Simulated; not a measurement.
**CsGeF3: density, localisation and related maps**

```
Cs Ge F
1.0
     4.57530    0.00000    0.00000
     0.00000    4.57530    0.00000
     0.00000    0.00000    4.57530
Cs Ge F
1 1 3
Direct
  0.00000 0.00000 0.00000
  0.50000 0.50000 0.50000
  0.50000 0.50000 0.00000
  0.50000 0.00000 0.50000
  0.00000 0.50000 0.50000
```

Space group Pm-3m; a generated structure, not necessarily the stable one; changed on purpose from its base cell (volume × 1.000 of the coarse rest volume).

Method: DFT PBE, scalar-relativistic, plane waves, PAW.

In a PAW calculation such maps are meaningful between the atoms, not at the nuclei.

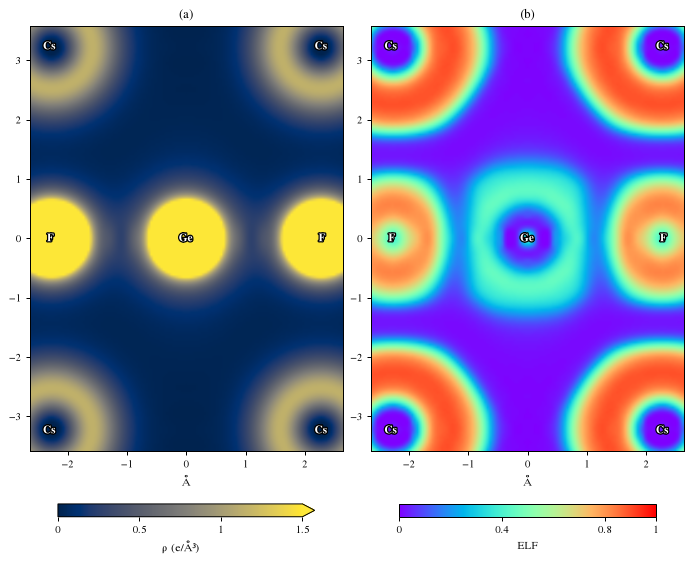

Figure 1. (a) valence electron density; (b) electron localisation function on the (110) plane of the conventional cell.

### What do the fields say about this system?

The section cuts through Cs, Ge and F sites. Cs–F (3.24 Å): ρ is about 0.08 e/Å³ halfway, with its minimum of 0.06 e/Å³ about 1.8 Å from Cs; the ELF is about 0.10 at the midpoint; an ionic contact with no shared pair. Cs–Ge (3.96 Å): the density is about 0.03 e/Å³ at the midpoint; the ELF is about 0 at the midpoint; no localised pair shows between them. Between the atoms the lowest density in this plane is 0.007 e/Å³. The features right at Cs lie inside the PAW spheres, where the map follows smoothed inner orbitals and isn't to be read closely.

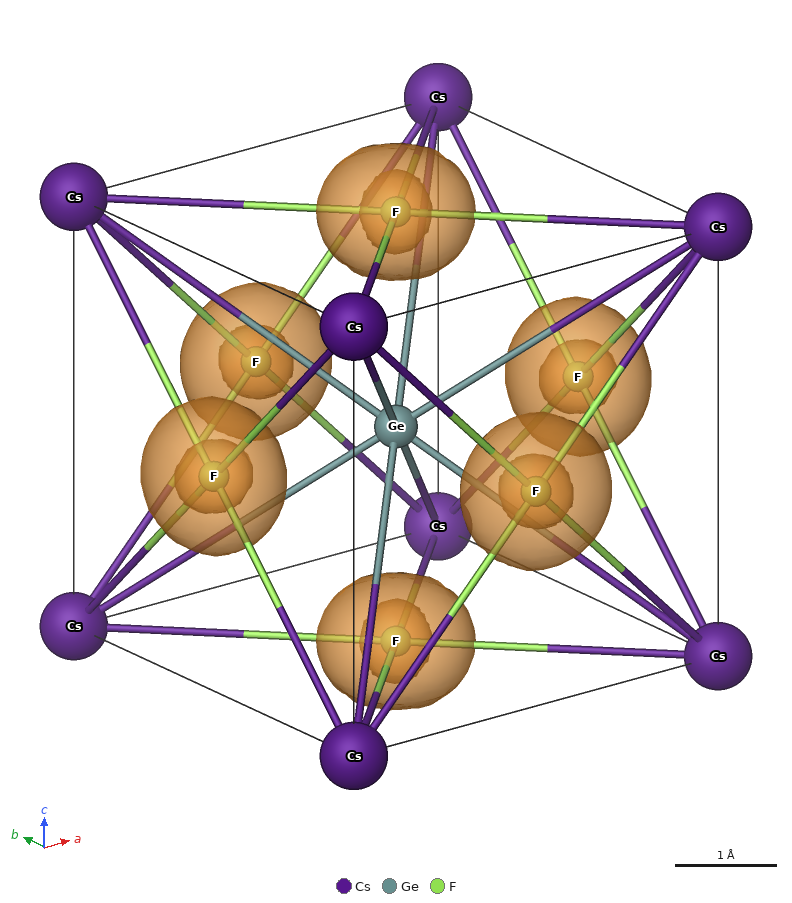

Figure 2. Isosurface of the electron localisation function at 0.75 (orange), seen at an oblique angle. Core shells and regions of very low density are left out. Sticks mark near contacts.

### Identify the bonds, lone pairs and shells in this picture.

The surface consists of three regions wrapped around F (the valence shell of each), counted in one cell of 5 atoms. Any copies at cell faces, edges or corners count once.

### Does the calculation give a band gap?

It is gapped, with a Kohn–Sham gap of 2.1 eV on the k-point mesh, an upper bound to the gap of this method.

The PBE single point behind this (5 atoms in its input) needed 7.7 s (wall time) on one thread (processor not recorded). Launch command: `dft run input.yaml --threads 1 --pin off --max-ram 1228MiB --backend cpu --events-out ev --progress --plain --runs-dir out`. The program was a development build.
